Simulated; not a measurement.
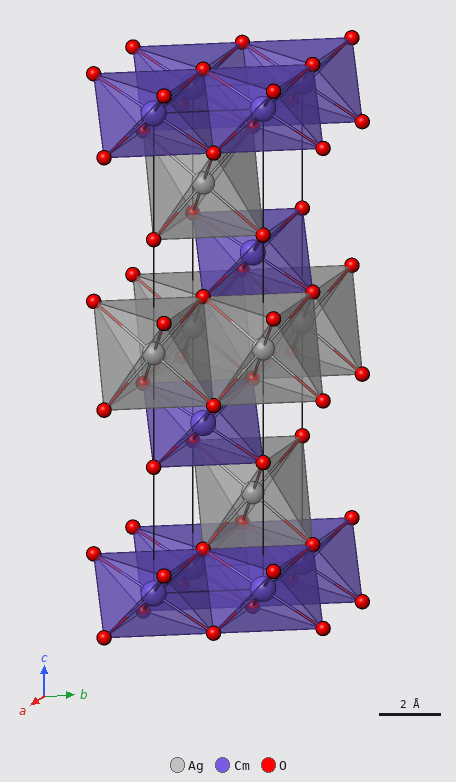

Figure 1. The structure as given in the input (polyhedral view of the cell 3 times as large as that of the calculation, set on its symmetry axes, seen slightly off an axis; polyhedra are completed across the faces of the cell).

## CmAgO$_{2}$: single-point calculation

CmAgO$_{2}$ (R-3m, 4 atoms in the cell), computed with DFT PBE+U, scalar-relativistic, plane waves, PAW, Ueff = 4 eV on Cm f, spin-polarised.

The structure was built on a prototype by a generator; it need not be a known phase. It belongs to a series of runs on one base structure; here: carried from the relaxation.

**Input file**
```yaml
crystal:
  lattice:
    - [1.822898217, 1.0524507763, 5.4419188015]
    - [-1.822898217, 1.0524507763, 5.4419188015]
    - [0.0, -2.1049015526, 5.4419188015]
  atoms:
    - { symbol: Ag, position: [0.5, 0.5, 0.5] }
    - { symbol: Cm, position: [0.0, 0.0, 0.0], spin: 7.08 }
    - { symbol: O, position: [0.2629762999, 0.2629762999, 0.2629762999] }
    - { symbol: O, position: [0.7370237001, 0.7370237001, 0.7370237001] }
basis:
  ecutwfc: 420
  ecutrho_ratio: 4
kpoints:
  mp_grid: { grid: [6, 6, 6] }
hamiltonian:
  xc: pbe
  hubbard: { sites: [{ species: Cm, l: f, u_eff: 4.0 }] }
scf:
  occupations: { method: gaussian, width: 0.05 }
  lower_state_search: "off"
output:
  forces: true
  stress: true
  eigenvalues: true
  populations: true
  hubbard: { sites: [{ species: Cm, l: f }] }
magnetization:
  spin_polarized: true
checkpoint:
  read: start.run
  write: ck
  compress: false
  write_wavefunctions: false
  write_every: 100000
```

Run on 2 threads of an x86-64 CPU, shared host.

**Output**
```
basis.fft_grid_basis auto: the FFT boxes are laid along the combinations [[1, 0, -1], [0, 1, -1], [0, 0, 1]] of the cell's own vectors, 3.646, 3.646 and 5.835 Å long. The dense box has 25×25×40 points. Along the cell's own vectors, as sized, it would have 40×40×40, 2.56 times as many. Of the 12 symmetry operations that the crystal satisfies within crystal.symmetry.tolerance (time reversal apart; of a slab, those that keep its plane) the dense box along the cell's own vectors carries 12, and the one as laid loses 8 of those. basis.fft_grid_basis: typed keeps the cell's own vectors: state it where this run's energies or levels are differenced outside the engine with another run's, or held beside a run that keeps those vectors.
Ag: projections on atomic orbitals take those of the free atom [Ar 3d10] 4s2 4p6 4d10 5s1, of charge +0.00 (hamiltonian.pseudopotentials.projection_atoms); the dataset's partial waves leave at most 1.2e-5 of an orbital's norm unspanned inside its sphere
Cm: projections on atomic orbitals take those of the free atom [Xe 4f14 5d10] 5f7 6s2 6p6 6d1 7s2, of charge +0.00 (hamiltonian.pseudopotentials.projection_atoms); the dataset's partial waves leave at most 1.5e-4 of an orbital's norm unspanned inside its sphere
O: projections on atomic orbitals take those of the free atom [He] 2s2 2p4, of charge +0.00 (hamiltonian.pseudopotentials.projection_atoms); the dataset's partial waves leave at most 1.9e-8 of an orbital's norm unspanned inside its sphere
Engine: dft, x86_64-unknown-linux-gnu
Pseudopotentials: kind: paw
Pseudopotential: Ag, paw, valence charge 19, recommended cutoff 420 eV (normal), Ag.paw
Pseudopotential: Cm, paw, valence charge 18, recommended cutoff 420 eV (normal), Cm.paw
Pseudopotential: O, paw, valence charge 6, recommended cutoff 420 eV (normal), O.paw
Functional definition: PBE
  parameter kappa = 0.804
  parameter beta = 0.06672455060314922
  exchange = pbe_x(kappa = kappa, mu = beta*pi^2/3)
  correlation = pbe_c(beta = beta)
Crystal: 4 atoms, lattice volume = 62.642 Å³
Basis set: ecut = 420 eV, 1201 PW (Γ), FFT grids on a1−a3, a2−a3, a3, exchange–correlation on 50×50×80 points (8 copies of the dense FFT grid, shifted against one another)
Bands: 34, of which v1, the nominal top of the filled ones, is band 25 counted from 1 (24 counted from 0)
Symmetry: 12 space group operations
Space group: R-3m (ITA 166), of the structure as read, at distance tolerance 4.0e-5 Å
Magnetic group: BNS 166.97 (UNI 1327), of the structure as read, at distance tolerance 4.0e-5 Å
k-points: 32 of 216
Non-local potential: Ag, projectors of the file, l = 0: 3, l = 1: 2, l = 2: 2, l = 3: 1
Non-local potential: Cm, projectors of the file, l = 0: 3, l = 1: 2, l = 2: 2, l = 3: 3
Non-local potential: O, projectors of the file, l = 0: 2, l = 1: 2, l = 2: 1
PAW form: soft (Blöchl's): semilocal exchange-correlation on the pseudo side does not see the compensation charge
PAW one-centre angular grid: Ag, 590 points (default); XC on 64 Gauss nodes
PAW one-centre angular grid: Cm, 590 points (default); XC on 64 Gauss nodes
PAW one-centre angular grid: O, 110 points (default); XC on 64 Gauss nodes
Initial density: read from a saved state, or passed on in memory by an earlier SCF of this step, an earlier step, the calling program or the single point that the run made first
Starting moments: Σ|m| = 7.08 μB on 1 of 4 sites; this step starts from the density that it was given
Initial wavefunctions: pseudopotential atomic-orbital guess
Functional: x = pbe(κ = 0.804, μ = 0.2195149727645171), c = pbe(β = 0.06672455060314922)
iter 1 solved again at ethr=3.95e-8 eV; its pass at ethr=3.10e-3 eV (dr2=1.93e-5 eV) is discarded
SCF iter   1: F=—  HF=-24921.808288 eV  |F-HF|=—  |Δ(HF+E_count)|=         —  Δρ=8.07e-5 (↑8.07e-5 ↓1.62e-5)  dr2=4.78e-6  dr2_m=6.12e-7  M=7.000 μB ∫|m|=7.055 μB  β_m=0.30  ethr=3.95e-8  ⟨swp⟩=3.9  Hψ=13622  notcnv=0
preconditioner: auto → Resta (q_TF=auto, 2.619 Å⁻¹)  ε∞=6.8  [insulator: Δε(μ)=0.112 eV  Ē_g=12.143 eV  σ=0.050 eV  W_gap=0.88  n_scr=22 (ndim 8)  ℏωp=29.3 eV  f_vac=0.006  D(μ)=0.04/eV (n_scr^D=0)  ε∞_Penn≈6.8]
spin=Collinear: Resta preconditioning applied to the charge; magnetization (m = ρ↑ − ρ↓) channel mixes plain (no charge-response kernel on spin).
SCF iter   2: F=—  HF=-24921.808287 eV  |F-HF|=—  |Δ(HF+E_count)|=   6.21e-7  Δρ=4.99e-5 (↑4.99e-5 ↓1.37e-5)  dr2=1.15e-6  dr2_m=3.59e-7  M=7.000 μB ∫|m|=7.055 μB  β_m=0.45  ethr=9.76e-9  ⟨swp⟩=1.6  Hψ=2489  notcnv=0
SCF iter   3: F=—  HF=-24921.808287 eV  |F-HF|=—  |Δ(HF+E_count)|=   2.09e-8  Δρ=2.09e-5 (↑2.09e-5 ↓1.10e-5)  dr2=1.92e-7  dr2_m=9.76e-8  M=7.000 μB ∫|m|=7.055 μB  β_m=0.61  ethr=2.36e-9  ⟨swp⟩=1.6  Hψ=2599  notcnv=0
SCF iter   4: F=-24921.808287 eV  HF=-24921.808287 eV  |F-HF|=5.48e-9  |Δ(HF+E_count)|=   5.73e-8  Δρ=3.81e-6 (↑2.82e-6 ↓3.81e-6)  dr2=8.51e-9  dr2_m=3.86e-9  M=7.000 μB ∫|m|=7.055 μB  ethr=2.04e-10  ⟨swp⟩=5.0  Hψ=6603  notcnv=0
SCF 1 converged in 4 iterations: F = -24921.808287 eV  dr2 = 8.51e-9
  greatest PAW one-centre occupation: 1.000 electrons in one spin orbital (limit 2), on the Ag atom at site 0 (counted from 0), in its partial waves of l = 0
```

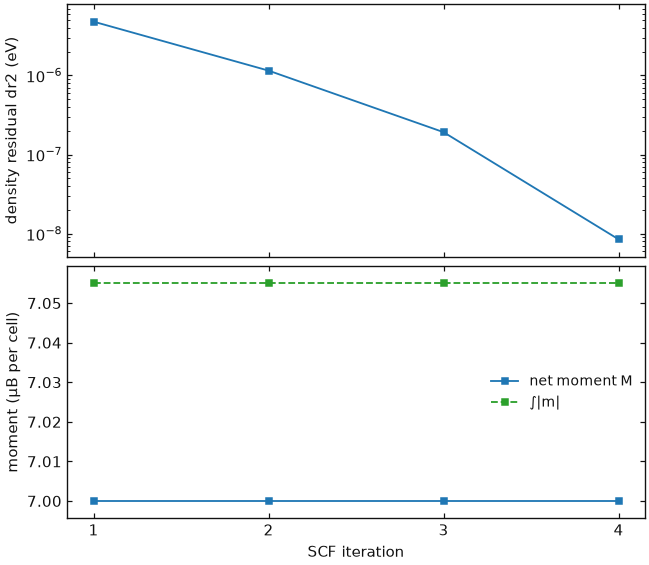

Figure 2. Convergence of the self-consistent field: density residual dr2 and magnetic moment against the SCF iteration. The residual falls at every step. The net moment stays at 7.0 μB per cell.

```
SCF converged after 4 iterations
Magnetization: 7.0000 μB (28.0000 up, 21.0000 down)
Absolute magnetization: 7.0554 μB (∫|ρ↑−ρ↓|, with the PAW one-centre terms)
Spin contamination: 0.0118 ħ² per cell (⟨S²⟩ above its minimum at these occupations)
Per-site moments (μB) at R_I (Å): [(0.008186844286211815, 1.0837706211511609), (6.439570738747996, 0.9891372871138393), (-0.002480301302808258, 0.9891372871138397), (-0.0024803013028080884, 0.9891372871138393)]
Free energy (F): -24921.808287 eV
Harris-Foulkes:  -24921.808287 eV  (|F-HF|=5.48e-9)
Internal energy: -24921.808235 eV  (E = F + TS)
E sigma→0 (E₀):  -24921.808261 eV
Entropy (-TS):   -0.000053 eV (-0.013 meV/atom)
Fermi energy:    12.636995 eV
--- Per-component energies (eV) ---
  E_band       = -240.948348
  E_kinetic    = 1233.001536
  E_local      = -4763.800396  (includes V_loc(G=0)·N_el)
  E_nonlocal   = 963.163596
  E_hartree    = 1959.987720
  E_xc         = -507.235543
  E_vxc        = -613.616776  (∫ρ·V_xc dr)
  E_hubbard    = 0.300426  (on-site DFT+U / exact-exchange correction)
  E_vhub       = -13.629887  (the Hubbard potential's part of the band-sum identity)
  E_paw        = -18127.462442  (= ΣΔE_a)
  E_vpaw       = -966.044234  (= ΣTr[D̂ρ^β])
  E_aug_tail   = 0.005098  (compensation charges beyond the density's cutoff)
  E_ewald      = -5679.768229
  E_smearing   = -0.000053  (= −TS)
  E_closure    = 0.000000  (closes the sum)
  Σ components = -24921.808287   (vs F -24921.808287, Δ=0.00e0)
--- Forces (eV/Å), atoms counted from 1 ---
  atom   1  Ag     0.00000000    -0.00000000     0.00000000
  atom   2  Cm    -0.00000000     0.00000000     0.00000000
  atom   3  O     -0.00000000     0.00000000    -0.00094816
  atom   4  O      0.00000000    -0.00000000     0.00094816
  max |Σ_I F_I| component: 1.85e-17 eV/Å
--- Stress (GPa, compression-positive) ---
       -0.019591       0.000000      -0.000000
        0.000000      -0.019591      -0.000000
       -0.000000      -0.000000       0.021815
  P = ⅓ Tr σ = -0.0058 GPa (-0.058 kbar)
--- Band table (eV; the first three rows and the last of 64) ---
  k-point 0 ↑: bands = ["-77.3993", "-40.9716", "-40.9086", "-40.9086", "-37.6518", "-8.3173", "-7.3261", "-7.3261", "-4.6515", "-3.2790", "7.6980", "8.4757", "8.4757", "8.4781", "8.4781", "8.5827", "9.1305", "9.2997", "9.2997", "9.5482", "9.9923", "9.9923", "10.1216", "10.8902", "10.8902", "11.9239", "12.0198", "12.0198", "12.6866", "17.5339", "17.5339", "18.3856", "18.5271", "21.7585"]
  k-point 1 ↑: bands = ["-77.3993", "-40.9714", "-40.9102", "-40.9090", "-37.6443", "-8.2074", "-7.8050", "-7.3796", "-4.1648", "-3.4807", "7.9485", "8.2566", "8.5371", "8.5427", "8.5499", "8.8415", "9.2577", "9.2680", "9.3229", "9.5811", "9.9349", "10.0355", "10.1713", "10.3016", "10.8738", "11.2528", "11.9628", "12.2457", "13.9730", "16.7676", "17.9163", "18.1714", "19.3324", "21.8220"]
  k-point 2 ↑: bands = ["-77.3993", "-40.9711", "-40.9132", "-40.9098", "-37.6291", "-8.5276", "-7.9064", "-7.4847", "-4.1270", "-3.2532", "8.0345", "8.2531", "8.5667", "8.7876", "8.8562", "9.0075", "9.1892", "9.2905", "9.5445", "9.6691", "9.7561", "9.8291", "10.0328", "10.4297", "10.6063", "11.1221", "12.0783", "12.1473", "15.0820", "16.3858", "17.7192", "18.8085", "20.4296", "20.9500"]
  k-point 31 ↓: bands = ["-77.3948", "-40.9646", "-40.9055", "-40.9055", "-33.8566", "-6.4395", "-4.5692", "-4.5692", "-4.5103", "-2.4724", "8.6895", "9.2230", "9.2658", "9.2658", "9.2771", "9.2771", "10.0595", "10.0595", "10.0666", "11.7895", "11.7895", "15.2005", "15.7545", "16.8233", "17.2355", "17.2355", "17.5713", "17.7539", "17.7682", "17.7682", "18.3423", "18.3423", "18.9131", "22.2665"]
Occupation matrices written to [file]
--- Löwdin populations: 4 sites ---
  site symbol       q [e]    m [muB]
     0     Ag     18.2879     0.0069
     1     Cm     17.2577     6.9891
     2      O      6.6578    -0.0038
     3      O      6.6578    -0.0038
  spilling = 0.002832 (of n_electrons = 49.000000)
--- Occupation matrices: 1 shell (run DFT+U table (all-electron-ortho-atomic); ε = 6.69e-4) ---
  Cm1 f_5F: site group D3d (-3m)
  Cm1 f_5F up     Tr n = 6.9807  λ = 0.995 0.995 0.996 0.998 0.999 0.999 0.999  [3× z(x2-y2) 0.32 Eu(0.67) | 4× x(x2-3y2) 0.25 Eu(0.50)]
  Cm1 f_5F dn     Tr n = 0.1347  λ = 0.002 0.012 0.012 0.014 0.026 0.026 0.043  [z3 0.63 A2u(1.00) | 2× xz2 0.48 Eu(1.00) | x(x2-3y2) 1.00 A1u(1.00) | 2× z(x2-y2) 0.48 Eu(1.00) | y(3x2-y2) 0.63 A2u(1.00)]
  Tr n, λ and their labels are of the run-group-symmetrised matrices; stabiliser: 12 of 24 elements of G0×{1,Θ} (closed), max defect 5.7e-15 at τ = 1.4e-4
```

**File populations.tsv**
```
# site	symbol	l	j	q_up	q_dn
# orbitals = lowdin
# n_electrons = 49.000000
# spilling = 0.002832
# projection_atom_Ag: [Ar 3d10] 4s2 4p6 4d10 5s1
# projection_atom_Cm: [Xe 4f14 5d10] 5f7 6s2 6p6 6d1 7s2
# projection_atom_O: [He] 2s2 2p4
0	Ag	0_4S	-	0.993719	0.993483
0	Ag	0_5S	-	0.207442	0.201646
0	Ag	1_4P	-	2.995654	2.995383
0	Ag	2_4D	-	4.950589	4.950006
1	Cm	0_6S	-	0.977352	0.978869
1	Cm	0_7S	-	0.206489	0.186379
1	Cm	1_6P	-	2.982389	2.975015
1	Cm	2_6D	-	0.975485	0.851918
1	Cm	3_5F	-	6.981695	0.142107
2	O	0_2S	-	0.874927	0.870955
2	O	1_2P	-	2.452076	2.459841
3	O	0_2S	-	0.874927	0.870955
3	O	1_2P	-	2.452076	2.459841
```

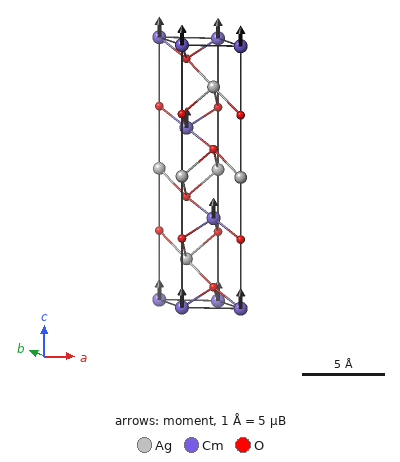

Figure 3. Magnetic moments of the sites as black arrows (ball-and-stick view of the cell 3 times as large as that of the calculation, set on its symmetry axes, seen slightly off an axis); small moments hardly show. The run is collinear, so the axis drawn is arbitrary. Site moments: Cm2 (6.44 μB). They are counted near the atoms and needn't add up to the moment of the cell. Atoms are counted from 1 in the order of the input.

**Key numbers**

- outcome: converged
- space group (tolerance 0.01 Å): R-3m (166)
- electrons treated: 49
- free energy: −24921.8083 eV
- Fermi energy: 12.637 eV
- gap on the k-point mesh: 0.11 eV
- net moment of the cell: 7.00 μB
- integrated absolute moment: 7.06 μB
- pressure: −0.01 GPa
- largest force (length of the vector): 0.001 eV/Å
- wall time: 14 s (CPU time 21 s)
- peak memory: 0.51 GiB

**Remarks**

The electronic state found may not be the lowest one. Warnings of the run: the state was not tested for a lower one. DFT+U on an f shell has many self-consistent states, and spin–orbit coupling is left out here.
